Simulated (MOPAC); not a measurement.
# Property calculation, with input and output: CH$_{4}$AlClO

- system: CH$_{4}$AlClO, SMILES C[O][AlH][Cl]
- method: PM3, closed shell, COSMO solvent dmf (MOPAC 23.2.5)

The geometry comes from this level: PBE0-D4/def2-TZVP.

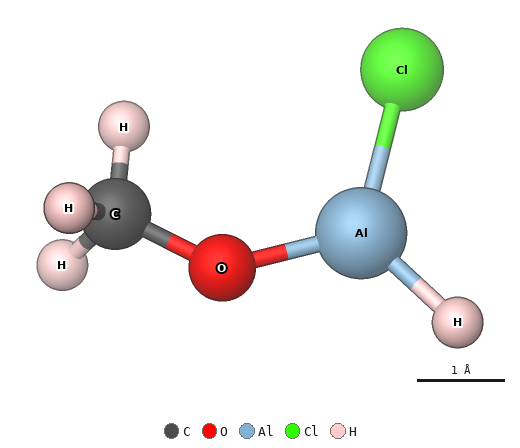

Fig. 1: The structure (ball-and-stick view, seen at a tilt). Sticks mark near contacts.

Input file (mol.mop)
```
pm3 1scf esp pl itry=400 vectors scfcrt=1d-7 eps=37.2 pulay aux(precision=6) threads=1
CH4AlClO

C     0.000000  0    0.000000  0    0.000000  0   0   0   0
O     1.399641  1    0.000000  0    0.000000  0   1   0   0
Al    1.672278  1  136.496920  1    0.000000  0   2   1   0
Cl    2.096715  1  118.941370  1   -0.001590  1   3   2   1
H     1.094322  1  109.860620  1 -120.257710  1   1   2   3
H     1.095722  1  108.329230  1 -123.033750  1   1   5   2
H     1.094272  1  108.041020  1 -117.151870  1   1   5   6
H     1.563265  1  119.760690  1  179.999790  1   3   2   1
```

Hardware: 1 thread of Arm Neoverse N1, 54 GiB of memory available, shared host.

Command:
```bash
mopac mol.mop
```

The program's output
```
MOPAC v23.2.5
PM3 CALCULATION RESULTS

 *  PM3        - The PM3 Hamiltonian to be used
 *  ESP        - ELECTROSTATIC POTENTIAL CALCULATION
 *  EPS=37.2   - USE COSMO IMPLICIT SOLVATION MODEL
 *  PULAY      - PULAY'S METHOD TO BE USED IN SCF
 *  1SCF       - DO 1 SCF AND THEN STOP
 *  THREADS=1  - MULTI-THREADING NOT USED
 *  SCFCRT     - DEFAULT SCF CRITERION REPLACED BY   0.100E-06
 *  ITRY=      - DO A MAXIMUM OF   400 ITERATIONS FOR SCF
 *  AUX        - OUTPUT AUXILIARY INFORMATION
 *  VECTORS    - FINAL EIGENVECTORS TO BE PRINTED
 *  PL         - MONITOR CONVERGENCE IN DENSITY MATRIX
pm3 1scf esp pl itry=400 vectors scfcrt=1d-7 eps=37.2 pulay aux(precision=6) threads=1
 CH4AlClO

  ATOM    CHEMICAL      BOND LENGTH      BOND ANGLE     TWIST ANGLE
 NUMBER    SYMBOL       (ANGSTROMS)      (DEGREES)       (DEGREES)
   (I)                     NA:I           NB:NA:I       NC:NB:NA:I       NA    NB    NC
     1       C          0.00000000       0.0000000       0.0000000        0     0     0
     2       O          1.39964100  *    0.0000000       0.0000000        1     0     0
     3      Al          1.67227800  *  136.4969200  *    0.0000000        2     1     0
     4      Cl          2.09671500  *  118.9413700  *   -0.0015900  *     3     2     1
     5       H          1.09432200  *  109.8606200  * -120.2577100  *     1     2     3
     6       H          1.09572200  *  108.3292300  * -123.0337500  *     1     5     2
     7       H          1.09427200  *  108.0410200  * -117.1518700  *     1     5     6
     8       H          1.56326500  *  119.7606900  *  179.9997900  *     3     2     1

          CARTESIAN COORDINATES

    NO.       ATOM           X           Y           Z

     1         C          0.0000      0.0000      0.0000
     2         O          1.3996      0.0000      0.0000
     3        Al          2.6126      1.1512      0.0000
     4        Cl          2.0854      3.1805     -0.0001
     5         H         -0.3718     -0.5186      0.8890
     6         H         -0.4162      1.0136     -0.0069
     7         H         -0.3714     -0.5306     -0.8820
     8         H          4.1097      0.7010      0.0000

           Empirical Formula: C H4 O Al Cl  =     8 atoms

      MOLECULAR POINT GROUP   :   Cs

      RHF CALCULATION, NO. OF DOUBLY OCCUPIED LEVELS = 12

  SCF CRITERION =    0.1000E-06
 ITERATION   1 PLS= 0.100E+01 0.000E+00 ENERGY     2792.304201 DELTAE 2692.3042014
 ITERATION   2 PLS= 0.114E+01 0.000E+00 ENERGY       29.750525 DELTAE-2762.5536764
 ITERATION   3 PLS= 0.238E+00 0.000E+00 ENERGY      -58.162193 DELTAE  -87.9127177
 ITERATION   4 PLS= 0.119E+00 0.000E+00 ENERGY      -93.311080 DELTAE  -35.1488876
 ITERATION   5 PLS= 0.221E-01 0.000E+00 ENERGY      -78.219320 DELTAE   15.0917604
 ITERATION   6 PLS= 0.113E-01 0.000E+00 ENERGY      -78.571412 DELTAE   -0.3520923
 ITERATION   7 PLS= 0.907E-02 0.000E+00 ENERGY      -78.981783 DELTAE   -0.4103704
 ITERATION   8 PLS= 0.211E-04 0.000E+00 ENERGY      -78.841153 DELTAE    0.1406291
 ITERATION   9 PLS= 0.573E-05 0.000E+00 ENERGY      -78.850073 DELTAE   -0.0089192
 ITERATION  10 PLS= 0.103E-05 0.000E+00 ENERGY      -78.851942 DELTAE   -0.0018699
 ITERATION  11 PLS= 0.393E-07 0.000E+00 ENERGY      -78.852006 DELTAE   -0.0000630
 ITERATION  12 PLS= 0.732E-08 0.000E+00 ENERGY      -78.852022 DELTAE   -0.0000162
 ITERATION  13 PLS= 0.152E-08 0.000E+00 ENERGY      -78.852026 DELTAE   -0.0000042
 ITERATION  14 PLS= 0.893E-10 0.000E+00 ENERGY      -78.852026 DELTAE   -0.0000002
 ITERATION   1 PLS= 0.489E-11 0.000E+00 ENERGY      -84.331151 DELTAE -184.3311514
 ITERATION   2 PLS= 0.305E-01 0.000E+00 ENERGY      -84.919211 DELTAE   -0.5880599
 ITERATION   3 PLS= 0.937E-04 0.000E+00 ENERGY      -85.037390 DELTAE   -0.1181785
 ITERATION   4 PLS= 0.334E-04 0.000E+00 ENERGY      -85.104783 DELTAE   -0.0673934
 ITERATION   5 PLS= 0.559E-05 0.000E+00 ENERGY      -85.117074 DELTAE   -0.0122910
 ITERATION   6 PLS= 0.118E-05 0.000E+00 ENERGY      -85.120068 DELTAE   -0.0029938
 ITERATION   7 PLS= 0.110E-06 0.000E+00 ENERGY      -85.120324 DELTAE   -0.0002562
 ITERATION   8 PLS= 0.883E-08 0.000E+00 ENERGY      -85.120340 DELTAE   -0.0000160
 ITERATION   9 PLS= 0.836E-09 0.000E+00 ENERGY      -85.120342 DELTAE   -0.0000015
 ITERATION  10 PLS= 0.297E-10 0.000E+00 ENERGY      -85.120342 DELTAE   -0.0000000

 -------------------------------------------------------------------------------
 pm3 1scf esp pl itry=400 vectors scfcrt=1d-7 eps=37.2 pulay aux(precision=6) threads=1
 CH4AlClO

     1SCF WAS SPECIFIED, SO BFGS WAS NOT USED
     SCF FIELD WAS ACHIEVED

                              PM3 CALCULATION

          FINAL HEAT OF FORMATION =        -85.12034 KCAL/MOL =    -356.14351 KJ/MOL
          VAN DER WAALS AREA      =        123.53 SQUARE ANGSTROMS

          DIELECTRIC ENERGY       =         -0.31037 EV
          COSMO AREA              =        123.53 SQUARE ANGSTROMS
          COSMO VOLUME            =        112.39 CUBIC ANGSTROMS

          IONIZATION POTENTIAL    =         10.739109 EV
          HOMO LUMO ENERGIES (EV) =        -10.739 -1.534
          NO. OF FILLED LEVELS    =         12
          MOLECULAR WEIGHT        =         94.4765         POINT GROUP:  Cs

          MOLECULAR DIMENSIONS (Angstroms)

            Atom       Atom       Distance
            H     8    H     7     4.73020
           Cl     4    H     5     3.27802
            H     7   Cl     4     1.55249

          SCF CALCULATIONS        =          2

          WALL-CLOCK TIME         =      0.016 SECONDS
          COMPUTATION TIME        =      0.014 SECONDS

  ATOM    CHEMICAL      BOND LENGTH      BOND ANGLE     TWIST ANGLE
 NUMBER    SYMBOL       (ANGSTROMS)      (DEGREES)       (DEGREES)
   (I)                     NA:I           NB:NA:I       NC:NB:NA:I       NA    NB    NC
     1       C          0.00000000       0.0000000       0.0000000        0     0     0
     2       O          1.39964100  *    0.0000000       0.0000000        1     0     0
     3      Al          1.67227800  *  136.4969200  *    0.0000000        2     1     0
     4      Cl          2.09671500  *  118.9413700  *   -0.0015900  *     3     2     1
     5       H          1.09432200  *  109.8606200  * -120.2577100  *     1     2     3
     6       H          1.09572200  *  108.3292300  * -123.0337500  *     1     5     2
     7       H          1.09427200  *  108.0410200  * -117.1518700  *     1     5     6
     8       H          1.56326500  *  119.7606900  *  179.9997900  *     3     2     1

                             CARTESIAN COORDINATES

   1    C        0.000000000     0.000000000     0.000000000
   2    O        1.399641000     0.000000000     0.000000000
   3   Al        2.612606721     1.151185419     0.000000000
   4   Cl        2.085445195     3.180548500    -0.000050919
   5    H       -0.371777515    -0.518620817     0.889018879
   6    H       -0.416219896     1.013567768    -0.006933898
   7    H       -0.371411849    -0.530604980    -0.882010660
   8    H        4.109652747     0.701018055     0.000004974

           Empirical Formula: C H4 O Al Cl  =     8 atoms

      MOLECULAR POINT GROUP   :   Cs

                EIGENVECTORS

   Root No.       4         5         6         7         8         9        10        11

                 4 a'      5 a'      1 a"      6 a'      7 a'      2 a"      8 a'      3 a"

               -16.790   -15.702   -15.429   -12.701   -12.135   -11.616   -11.072   -10.782

  S   C    1    0.0417   -0.0120   -0.0000   -0.0218    0.0340   -0.0000    0.0226   -0.0000
  Px  C    1   -0.5232    0.2148    0.0001   -0.0865    0.0367   -0.0001    0.0589   -0.0001
  Py  C    1    0.1651    0.4991    0.0004    0.1669    0.3195    0.0004   -0.2858    0.0008
  Pz  C    1   -0.0000   -0.0004    0.5734    0.0004   -0.0000   -0.2823    0.0005    0.2887
  S   O    2    0.0144   -0.0974    0.0000    0.0140    0.0462    0.0001   -0.0812    0.0001
  Px  O    2    0.6470   -0.2755   -0.0002    0.0780   -0.0315    0.0001   -0.0537    0.0001
  Py  O    2    0.2708    0.5758    0.0005   -0.1172   -0.1870   -0.0005    0.6297   -0.0016
  Pz  O    2   -0.0000   -0.0004    0.6080   -0.0001   -0.0002    0.3565   -0.0014   -0.6159
  S  Al    3    0.2521    0.0610    0.0002   -0.3984    0.0350   -0.0002    0.0725   -0.0001
  Px Al    3   -0.1049   -0.1961   -0.0000   -0.1881    0.4511    0.0001   -0.0452    0.0002
  Py Al    3   -0.1425    0.1263    0.0002   -0.2068   -0.1539    0.0001   -0.1614    0.0003
  Pz Al    3   -0.0001   -0.0002    0.2014   -0.0006   -0.0000    0.3403   -0.0002   -0.1071
  S  Cl    4   -0.0084   -0.0431   -0.0000    0.0776    0.0410   -0.0000    0.0286   -0.0001
  Px Cl    4   -0.0236   -0.0327    0.0001   -0.3973    0.4008   -0.0007    0.2401   -0.0010
  Py Cl    4   -0.0758   -0.1327   -0.0001    0.6052    0.4127    0.0004    0.5103   -0.0015
  Pz Cl    4   -0.0000   -0.0001    0.0609   -0.0005   -0.0002    0.7523    0.0022    0.6174
  S   H    5    0.0939   -0.2443    0.3598   -0.0622   -0.1362   -0.2371    0.1444    0.2696
  S   H    6    0.2783    0.2841   -0.0026    0.1631    0.2817    0.0023   -0.3311   -0.0013
  S   H    7    0.0925   -0.2478   -0.3574   -0.0645   -0.1396    0.2349    0.1470   -0.2683
  S   H    8    0.0953   -0.0848    0.0000   -0.3775    0.4230   -0.0002    0.0630    0.0001

   Root No.      12        13        14        15        16        17        18        19

                 9 a'      4 a"     10 a'     11 a'     12 a'     13 a'     14 a'      5 a"

               -10.739    -1.534    -0.196     0.844     1.669     4.010     4.535     4.551

  S   C    1   -0.0261   -0.0002   -0.0534   -0.0574    0.1453    0.6286   -0.1220   -0.0033
  Px  C    1   -0.1066   -0.0005   -0.1018   -0.1286    0.2063   -0.0612    0.1159    0.0029
  Py  C    1    0.0409    0.0001   -0.0176    0.0299   -0.0059    0.1466    0.6918    0.0178
  Pz  C    1    0.0000   -0.0078    0.0001   -0.0000   -0.0000    0.0001   -0.0184    0.7126
  S   O    2    0.0563    0.0007    0.1305    0.2400   -0.1531   -0.0095   -0.0280   -0.0007
  Px  O    2    0.0940    0.0003    0.0190    0.0285    0.0458    0.2609    0.0316    0.0007
  Py  O    2   -0.1122    0.0002   -0.0593    0.3105   -0.1457    0.0097   -0.1108   -0.0028
  Pz  O    2   -0.0002   -0.3367    0.0010    0.0003    0.0001   -0.0000    0.0027   -0.1021
  S  Al    3   -0.1724    0.0007    0.2930   -0.2526    0.7105   -0.1395    0.0428    0.0011
  Px Al    3   -0.2449    0.0006   -0.0384    0.7527    0.2090    0.0319   -0.0324   -0.0008
  Py Al    3    0.1796    0.0030    0.8258    0.1595   -0.2088    0.1197   -0.0049   -0.0002
  Pz Al    3    0.0000    0.9119   -0.0034   -0.0011   -0.0002   -0.0001   -0.0007    0.0260
  S  Cl    4   -0.0247   -0.0004   -0.1326    0.0237   -0.0062   -0.0027   -0.0008   -0.0000
  Px Cl    4    0.7704   -0.0007   -0.1401   -0.0831   -0.0429   -0.0131   -0.0041   -0.0001
  Py Cl    4   -0.0059    0.0015    0.3920   -0.1222    0.0995   -0.0105    0.0066    0.0002
  Pz Cl    4    0.0005   -0.2216    0.0006    0.0002    0.0000   -0.0000    0.0001   -0.0036
  S   H    5   -0.0058    0.0548    0.0208    0.0805   -0.0714   -0.3258    0.3843   -0.4824
  S   H    6    0.0582   -0.0004    0.0332   -0.0061   -0.0076   -0.5130   -0.4410   -0.0075
  S   H    7   -0.0065   -0.0541    0.0210    0.0813   -0.0719   -0.3241    0.3654    0.4980
  S   H    8   -0.4921   -0.0005    0.0594   -0.3649   -0.5247    0.0426   -0.0017   -0.0001

              NET ATOMIC CHARGES AND DIPOLE CONTRIBUTIONS

  ATOM NO.   TYPE          CHARGE      No. of ELECS.   s-Pop       p-Pop
    1          C           0.132181        3.8678     1.11828     2.74954
    2          O          -0.462402        6.4624     1.77311     4.68929
    3         Al           0.891484        2.1085     0.57864     1.52988
    4         Cl          -0.450800        7.4508     1.96346     5.48734
    5          H           0.023984        0.9760     0.97602
    6          H           0.010348        0.9897     0.98965
    7          H           0.024144        0.9759     0.97586
    8          H          -0.168939        1.1689     1.16894
 DIPOLE           X         Y         Z       TOTAL
 POINT-CHG.     0.122    -2.597    -0.000     2.600
 HYBRID        -0.651    -0.053    -0.002     0.653
 SUM           -0.529    -2.650    -0.002     2.702

          ATOMIC ORBITAL ELECTRON POPULATIONS

     Atom    s        px        py        pz
    1  C   1.11828   0.78633   0.97950   0.98370
    2  O   1.77311   1.20871   1.72821   1.75237
    3 Al   0.57864   0.77028   0.42399   0.33561
    4 Cl   1.96346   1.94287   1.64273   1.90175
    5  H   0.97602
    6  H   0.98965
    7  H   0.97586
    8  H   1.16894

NAICAS DUMPED:  12.50 PERCENT COMPLETE
NAICAS DUMPED:  25.00 PERCENT COMPLETE
NAICAS DUMPED:  37.50 PERCENT COMPLETE
NAICAS DUMPED:  50.00 PERCENT COMPLETE
NAICAS DUMPED:  62.50 PERCENT COMPLETE
NAICAS DUMPED:  75.00 PERCENT COMPLETE
NAICAS DUMPED:  87.50 PERCENT COMPLETE
NAICAS DUMPED: 100.00 PERCENT COMPLETE

            ELECTROSTATIC POTENTIAL CHARGES

               ATOM NO.    TYPE    CHARGE
                    1          C    -0.0526
                    2          O    -0.5107
                    3         Al     1.4777
                    4         Cl    -0.5765
                    5          H     0.0682
                    6          H     0.0315
                    7          H     0.0686
                    8          H    -0.5063

            THE NUMBER OF POINTS IS:       700
            THE RMS DEVIATION IS:       2.3919
            THE RRMS DEVIATION IS:      0.1523

     DIPOLE MOMENT EVALUATED FROM THE POINT CHARGES

             X        Y        Z       TOTAL
          -0.9644  -2.5324  -0.0003   2.7098

         TIME TO CALCULATE ESP:    0.06 SECONDS

 *                    *
 * JOB ENDED NORMALLY *
 *                    *

 TOTAL JOB TIME:             0.09 SECONDS

 == MOPAC DONE ==
```

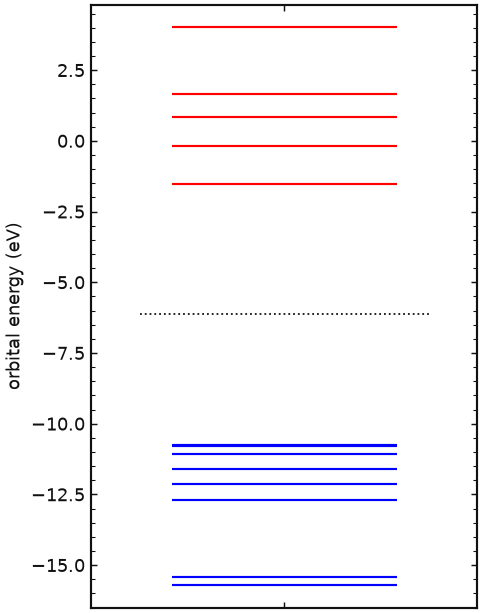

Fig. 2: Orbital energies near the frontier; the dotted line parts filled from empty levels, and levels within 0.02 eV of each other stand side by side. Highest filled −10.74 eV, lowest empty −1.53 eV, 9.21 eV apart.

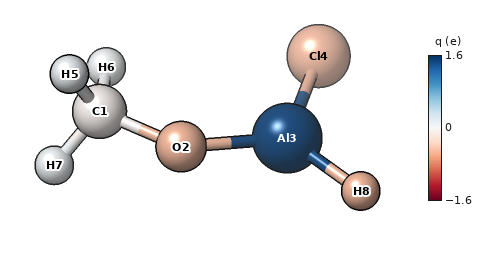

Fig. 3: ESP-fitted charges, as the colour of each atom (ball-and-stick view, seen at a tilt; atoms are numbered from 1 in the order of the input). By element: C −0.05, O −0.51, Al +1.48, Cl −0.58 and H −0.51 to +0.07 e.

Results in brief

| quantity | value |
| --- | --- |
| outcome | converged |
| heat of formation | −85.12 kcal/mol |
| basis functions | 20 |
| HOMO | −10.74 eV |
| LUMO | −1.53 eV |
| dipole moment | 2.70 D |
| peak memory | 0.12 GiB |

Notes

Settings chosen away from the usual ones: converger; itry; scfcrt. MOPAC's energies along a path are heats of formation.
